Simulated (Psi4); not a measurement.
Geometry relaxation, with input and output: CH$_{5}$Si (part 1 of 2)

System: CH$_{5}$Si, multiplicity 2.
Method: CAM-B3LYP/6-31G, UKS (Psi4 1.11).

The geometry comes from this level: PBE0-D4/def2-TZVP.

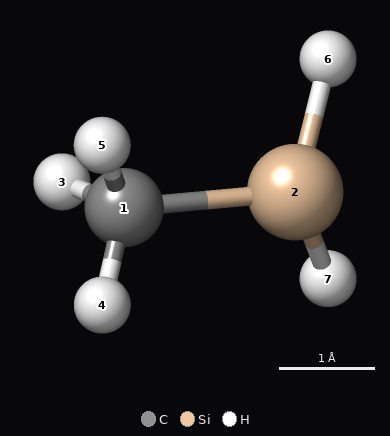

The starting structure (ball-and-stick view, seen at a tilt; atoms are numbered from 1 in the order of the input).

The input (run_ase.py)
```python
import numpy as np
from ase.calculators.psi4 import Psi4
from ase.io import read
from ase.optimize import LBFGS

a = read('ch5si.xyz')
calc = Psi4(atoms=a, method='cam-b3lyp', basis='6-31G', memory='1600MB', num_threads=1, charge=0, multiplicity=2, label='calc', reference='uks')
a.calc = calc

opt = LBFGS(a)
done = opt.run(fmax=0.01, steps=60)
print('converged:', done)
for s, p in zip(a.symbols, a.positions):
    print(f'{s:2s} {p[0]:12.6f} {p[1]:12.6f} {p[2]:12.6f}')
```

File ch5si.xyz
```
7
CH5Si
C     -0.122600    -0.803200     0.095200
Si     0.176200     1.034800     0.314000
H     -0.204800    -1.054900    -0.966600
H      0.699200    -1.383300     0.519500
H     -1.047100    -1.107700     0.589500
H     -0.951500     1.846400    -0.225700
H      1.450600     1.468000    -0.326000
```

Run as:
```bash
python run_ase.py
```

What the program printed
```
gradient() will perform analytic gradient computation.

   => Loading Basis Set <=

    Name: 6-31G
    Role: ORBITAL
    Keyword: BASIS

         ---------------------------------------------------------
                                   SCF
                              UKS Reference
                        1 Threads,   1525 MiB Core
         ---------------------------------------------------------

  ==> Geometry <==

    Molecular point group: c1
    Full point group: C1

    Geometry (in Angstrom), charge = 0, multiplicity = 2:

       Center              X                  Y                   Z               Mass
    ------------   -----------------  -----------------  -----------------  -----------------
         C           -0.202288561031    -1.253243459517    -0.116207613436    12.000000000000
         SI           0.102452078379     0.623197763651     0.102389867260    27.976926534650
         H           -0.285087155852    -1.507987218504    -1.177956343899     1.007825032230
         H            0.621085288863    -1.829849088383     0.311581439941     1.007825032230
         H           -1.126925372530    -1.554067176918     0.381760874038     1.007825032230
         H           -1.034946717190     1.448185290078    -0.436457374721     1.007825032230
         H            1.390449628362     1.066086700762    -0.537577057120     1.007825032230

  Running in c1 symmetry.

  Rotational constants: A =      2.41489  B =      0.37803  C =      0.35974 [cm^-1]
  Rotational constants: A =  72396.63859  B =  11332.91287  C =  10784.79777 [MHz]
  Nuclear repulsion =   54.924028078592301

  Charge       = 0
  Multiplicity = 2
  Electrons    = 25
  Nalpha       = 13
  Nbeta        = 12

  ==> Algorithm <==

  SCF Algorithm Type is DF.
  DIIS enabled.
  MOM disabled.
  Fractional occupation disabled.
  Guess Type is SAD.
  Energy threshold   = 1.00e-08
  Density threshold  = 1.00e-08
  Integral threshold = 1.00e-12

  ==> Primary Basis <==

  Basis Set: 6-31G
    Blend: 6-31G
    Number of shells: 22
    Number of basis functions: 32
    Number of Cartesian functions: 32
    Spherical Harmonics?: false
    Max angular momentum: 1

  ==> DFT Potential <==

   => LibXC <=

    Version 7.1.2

   => Composite Functional: CAM-B3LYP <=

    CAM-B3LYP Hyb-GGA Exchange-Correlation Functional

    Deriv               =              1
    GGA                 =           TRUE
    Meta                =          FALSE

    Exchange Hybrid     =           TRUE
    MP2 Hybrid          =          FALSE

   => Exchange Functionals <=

    0.3500         Becke 88 [omega = 0.3300]
    0.4600   Short-range recipe for B88 functional - erf [omega = 0.3300]

   => Exact (HF) Exchange <=

    0.4600            HF,LR [omega = 0.3300]
    0.1900               HF

   => Correlation Functionals <=

    0.1900   Vosko, Wilk & Nusair (VWN5)
    0.8100   Lee, Yang & Parr

   => LibXC Density Thresholds  <==

    XC_HYB_GGA_XC_CAM_B3LYP:  1.00E-14

   => Molecular Quadrature <=

    Radial Scheme          =       TREUTLER
    Pruning Scheme         =           NONE
    Nuclear Scheme         =       TREUTLER

    Blocking Scheme        =         OCTREE
    BS radius alpha        =              1
    Pruning alpha          =              1
    Radial Points          =             75
    Spherical Points       =            302
    Total Points           =         152260
    Total Blocks           =           1194
    Max Points             =            256
    Max Functions          =             32
    Weights Tolerance      =       1.00E-15

   => Loading Basis Set <=

    Name: (6-31G AUX)
    Role: JKFIT
    Keyword: DF_BASIS_SCF

  ==> Integral Setup <==

  DFHelper Memory: AOs need 0.009 GiB; user supplied 0.989 GiB.
  SCF_SUBTYPE=INCORE selected. In-core MEM_DF algorithm will be used.
  Using in-core AOs.

  ==> MemDFJK: Density-Fitted J/K Matrices <==

    J tasked:                   Yes
    K tasked:                   Yes
    wK tasked:                  Yes
    Omega:                3.300E-01
    Memory [MiB]:              1012
    Algorithm:                 Core
    Schwarz Cutoff:           1E-12
    Mask sparsity (%):       0.1953
    Fitting Condition:        1E-10

   => Auxiliary Basis Set <=

  Basis Set: (6-31G AUX)
    Blend: CC-PVDZ-JKFIT
    Number of shells: 105
    Number of basis functions: 336
    Number of Cartesian functions: 336
    Spherical Harmonics?: false
    Max angular momentum: 3

  Cached 100.0% of DFT collocation blocks in 0.129 [GiB].

  Minimum eigenvalue in the overlap matrix is 2.2633261572E-02.
  Reciprocal condition number of the overlap matrix is 4.9011933904E-03.
    Using symmetric orthogonalization.

  ==> Pre-Iterations <==

  SCF Guess: Superposition of Atomic Densities via on-the-fly atomic UHF (no occupation information).

   -------------------------
    Irrep   Nso     Nmo
   -------------------------
     A         32      32
   -------------------------
    Total      32      32
   -------------------------

  ==> Iterations <==

                           Total Energy        Delta E     RMS |[F,P]|

   @DF-UKS iter SAD:  -329.87375663776663   -3.29874e+02   0.00000e+00
   @DF-UKS iter   1:  -330.35818212804367   -4.84425e-01   1.44395e-02 ADIIS/DIIS
   @DF-UKS iter   2:  -330.37647239458096   -1.82903e-02   1.28670e-02 ADIIS/DIIS
   @DF-UKS iter   3:  -330.47242932434250   -9.59569e-02   5.34078e-04 ADIIS/DIIS
   @DF-UKS iter   4:  -330.47268113765335   -2.51813e-04   1.31366e-04 ADIIS/DIIS
   @DF-UKS iter   5:  -330.47270077699466   -1.96393e-05   3.16315e-05 DIIS
   @DF-UKS iter   6:  -330.47270249044948   -1.71345e-06   8.68842e-06 DIIS
   @DF-UKS iter   7:  -330.47270271930785   -2.28858e-07   2.54086e-06 DIIS
   @DF-UKS iter   8:  -330.47270273948766   -2.01798e-08   4.92560e-07 DIIS
   @DF-UKS iter   9:  -330.47270274012021   -6.32554e-10   8.73506e-08 DIIS
   @DF-UKS iter  10:  -330.47270274013886   -1.86446e-11   2.23378e-08 DIIS
   @DF-UKS iter  11:  -330.47270274013999   -1.13687e-12   5.48987e-09 DIIS
  Energy and wave function converged.

  ==> Post-Iterations <==

   Electrons on quadrature grid:
      Nalpha   =   13.0000005729 ; deviation = 5.729e-07
      Nbeta    =   12.0000046893 ; deviation = 4.689e-06
      Ntotal   =   25.0000052621 ; deviation = 5.262e-06

   @Spin Contamination Metric:   9.299021001E-04
   @S^2 Expected:                7.500000000E-01
   @S^2 Observed:                7.509299021E-01
   @S   Expected:                5.000000000E-01
   @S   Observed:                5.000000000E-01

    Orbital Energies [Eh]
    ---------------------

    Alpha Occupied:

       1A    -66.198766     2A    -10.246546     3A     -5.365031
       4A     -3.726124     5A     -3.721986     6A     -3.721462
       7A     -0.783784     8A     -0.593229     9A     -0.479412
      10A     -0.477083    11A     -0.400593    12A     -0.389956
      13A     -0.259207

    Alpha Virtual:

      14A      0.087433    15A      0.131082    16A      0.153122
      17A      0.180988    18A      0.198459    19A      0.200517
      20A      0.271566    21A      0.296158    22A      0.308331
      23A      0.371995    24A      0.650484    25A      0.667485
      26A      0.708342    27A      0.975865    28A      0.983885
      29A      1.033649    30A      1.048192    31A      1.076450
      32A      1.193857

    Beta Occupied:

       1A    -66.195385     2A    -10.246150     3A     -5.360774
       4A     -3.719344     5A     -3.718862     6A     -3.715756
       7A     -0.779957     8A     -0.568772     9A     -0.477673
      10A     -0.470021    11A     -0.393464    12A     -0.383571

    Beta Virtual:

      13A     -0.046089    14A      0.095712    15A      0.143388
      16A      0.162439    17A      0.184728    18A      0.199004
      19A      0.204299    20A      0.280072    21A      0.302338
      22A      0.334544    23A      0.379707    24A      0.654135
      25A      0.669468    26A      0.710662    27A      0.980324
      28A      0.985401    29A      1.035029    30A      1.053027
      31A      1.079906    32A      1.196631

    Final Occupation by Irrep:
              A
    DOCC [    12 ]
    SOCC [     1 ]
    NA   [    13 ]
    NB   [    12 ]

  @DF-UKS Final Energy:  -330.47270274013999

   => Energetics <=

    Nuclear Repulsion Energy =             54.9240280785923005
    One-Electron Energy =                -563.9737715677918004
    Two-Electron Energy =                 199.5593562989859606
    DFT Exchange-Correlation Energy =     -20.9823155499265184
    Empirical Dispersion Energy =           0.0000000000000000
    VV10 Nonlocal Energy =                  0.0000000000000000
    Total Energy =                       -330.4727027401400505

  UHF NO Occupations:
  HONO-2 :   11  A 1.9999210
  HONO-1 :   12  A 1.9997279
  HONO-0 :   13  A 1.0000000
  LUNO+0 :   14  A 0.0002721
  LUNO+1 :   15  A 0.0000790
  LUNO+2 :   16  A 0.0000765
  LUNO+3 :   17  A 0.0000353

Computation Completed

Properties will be evaluated at   0.000000,   0.000000,   0.000000 [a0]

Properties computed using the SCF density matrix

 Multipole Moments:

 ------------------------------------------------------------------------------------
     Multipole            Electronic (a.u.)      Nuclear  (a.u.)        Total (a.u.)
 ------------------------------------------------------------------------------------

 L = 1.  Multiply by 2.5417464519 to convert [e a0] to [Debye]
 Dipole X            :          0.3568747           -0.4059634           -0.0490888
 Dipole Y            :          1.9133299           -2.2153705           -0.3020405
 Dipole Z            :          1.3283909           -1.3652062           -0.0368153
 Magnitude           :                                                    0.3082102

 ------------------------------------------------------------------------------------

	total time  =          3 seconds =       0.05 minutes

         ------------------------------------------------------------
                                   SCF GRAD
         ------------------------------------------------------------

  ==> Geometry <==

    Molecular point group: c1
    Full point group: C1

    Geometry (in Angstrom), charge = 0, multiplicity = 2:

       Center              X                  Y                   Z               Mass
    ------------   -----------------  -----------------  -----------------  -----------------
         C           -0.202288561031    -1.253243459517    -0.116207613436    12.000000000000
         SI           0.102452078379     0.623197763651     0.102389867260    27.976926534650
         H           -0.285087155852    -1.507987218504    -1.177956343899     1.007825032230
         H            0.621085288863    -1.829849088383     0.311581439941     1.007825032230
         H           -1.126925372530    -1.554067176918     0.381760874038     1.007825032230
         H           -1.034946717190     1.448185290078    -0.436457374721     1.007825032230
         H            1.390449628362     1.066086700762    -0.537577057120     1.007825032230

  Nuclear repulsion =   54.924028078592301

  ==> Basis Set <==

  Basis Set: 6-31G
    Blend: 6-31G
    Number of shells: 22
    Number of basis functions: 32
    Number of Cartesian functions: 32
    Spherical Harmonics?: false
    Max angular momentum: 1

  ==> DFJKGrad: Density-Fitted SCF Gradients <==

    Gradient:                    1
    J tasked:                  Yes
    K tasked:                  Yes
    wK tasked:                 Yes
    Omega:               3.300E-01
    Integrals threads:           1
    Memory [MiB]:             1144
    Schwarz Cutoff:          1E-12
    Fitting Condition:       1E-10

   => Auxiliary Basis Set <=

  Basis Set: (6-31G AUX)
    Blend: CC-PVDZ-JKFIT
    Number of shells: 105
    Number of basis functions: 336
    Number of Cartesian functions: 336
    Spherical Harmonics?: false
    Max angular momentum: 3

  ==> DFT Potential <==

   => LibXC <=

    Version 7.1.2

   => Composite Functional: CAM-B3LYP <=

    CAM-B3LYP Hyb-GGA Exchange-Correlation Functional

    Deriv               =              1
    GGA                 =           TRUE
    Meta                =          FALSE

    Exchange Hybrid     =           TRUE
    MP2 Hybrid          =          FALSE

   => Exchange Functionals <=

    0.3500         Becke 88 [omega = 0.3300]
    0.4600   Short-range recipe for B88 functional - erf [omega = 0.3300]

   => Exact (HF) Exchange <=

    0.4600            HF,LR [omega = 0.3300]
    0.1900               HF

   => Correlation Functionals <=

    0.1900   Vosko, Wilk & Nusair (VWN5)
    0.8100   Lee, Yang & Parr

   => LibXC Density Thresholds  <==

    XC_HYB_GGA_XC_CAM_B3LYP:  1.00E-14

   => Molecular Quadrature <=

    Radial Scheme          =       TREUTLER
    Pruning Scheme         =           NONE
    Nuclear Scheme         =       TREUTLER

    Blocking Scheme        =         OCTREE
    BS radius alpha        =              1
    Pruning alpha          =              1
    Radial Points          =             75
    Spherical Points       =            302
    Total Points           =         152260
    Total Blocks           =           1194
    Max Points             =            256
    Max Functions          =             32
    Weights Tolerance      =       1.00E-15

  -Total Gradient:
     Atom            X                  Y                   Z
    ------   -----------------  -----------------  -----------------
       1        0.000003317518     0.000015935020     0.000012864318
       2        0.000008515726     0.000016189854     0.000131626647
       3        0.000004168919     0.000002940649     0.000058052386
       4       -0.000064212569    -0.000024981864    -0.000035664798
       5        0.000048985058    -0.000041897773    -0.000042627599
       6        0.000077752367     0.000004130318    -0.000063667101
       7       -0.000078381822     0.000028911104    -0.000060386387

	total time  =          1 seconds =       0.02 minutes
```

The Psi4 run behind this (7 atoms in its input) took 65 s of wall time on one thread of Intel Xeon 6975P-C (Granite Rapids). The host was shared with other jobs, which can slow a run.
